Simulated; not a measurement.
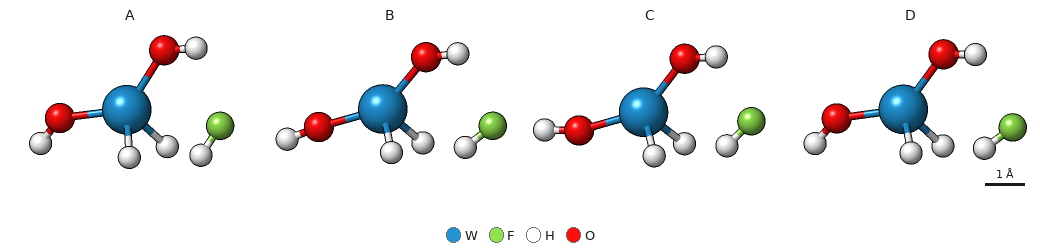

4 geometries from one relaxation of WH$_{5}$O$_{2}$F, in shuffled order. The picture is a ball-and-stick view, seen at a tilt.

The run was meant to prepare an end point of a later path (reaction) calculation, from a guessed geometry; whether the relaxed structure still is that end point isn't judged here.

All numbers below come from an electronic-structure code, RHF/def2-SVP. (no spin polarisation; force threshold 0.03 eV/Å; at most 50 steps)

Question: Order the frames from highest to lowest energy.

Answer: A, D, B, C. They are steps 0, 5, 11, 25, at +13.1 kJ/mol, +9.19 kJ/mol, +2.57 kJ/mol relative to the last. The largest move after the best rigid fit is that of an H atom, 0.54 Å. By element the largest moves are H 0.54 Å, F 0.49 Å, O 0.37 Å, W 0.20 Å. Among the contacts that change: F–W 3.053 → 3.666 Å, H–W 2.919 → 3.233 Å, O–W 1.863 → 1.854 Å, H–W 1.711 → 1.703 Å. Among the angles between lasting bonds that change: W–O–H 137.7° → 164.1°, H–W–O 115.2° → 99.0°, O–W–O 130.9° → 145.7°. After 20 accepted moves (25 points after the start) the energy has fallen by 13.1 kJ/mol. The largest force component goes from 0.22 to 0.018 eV/Å. The line search rejected the trial steps at points 2, 6, 9, 14, 24 of the run, counted from 0. The run took 52 s on 1 thread of Arm Neoverse V2 (shared host), peak memory 0.2 GiB.

Limits of the set-up: Hartree-Fock leaves out electron correlation.
